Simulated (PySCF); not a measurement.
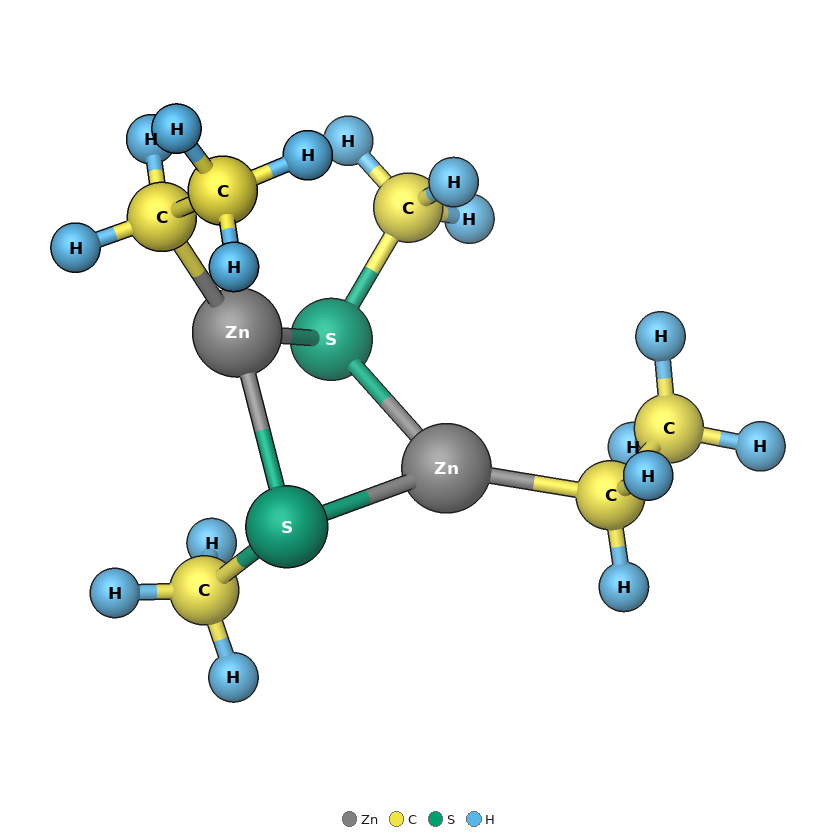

Computed geometry: PBE0-D3(BJ)/def2-SVP optimisation. No frequency run is at hand to confirm it as a minimum. Method: CAM-B3LYP/def2-SVPD, gas phase (PySCF 2.14.0). Excitations: vertical, linear response.

Predict the main results.

The species is C6H16S2Zn2.
- dipole moment: 1.46 D
- HOMO energy (Kohn–Sham orbital): −7.72 eV
- LUMO energy (Kohn–Sham orbital): −0.25 eV
- HOMO–LUMO gap: 7.47 eV
- mean static polarisability: 166.7 bohr³
- lowest vertical singlet excitation: 4.57 eV
- its oscillator strength: 0.001
- brightest of the 15 lowest singlets: 5.62 eV
- its oscillator strength: 0.26

Cost: the TDDFT CAM-B3LYP/def2-SVPD run behind this (26 atoms in its input) took 2.7 min of wall time on 2 threads of AMD EPYC 9R45, with a peak memory of 3.6 GiB. The host was shared, so the time is rough.
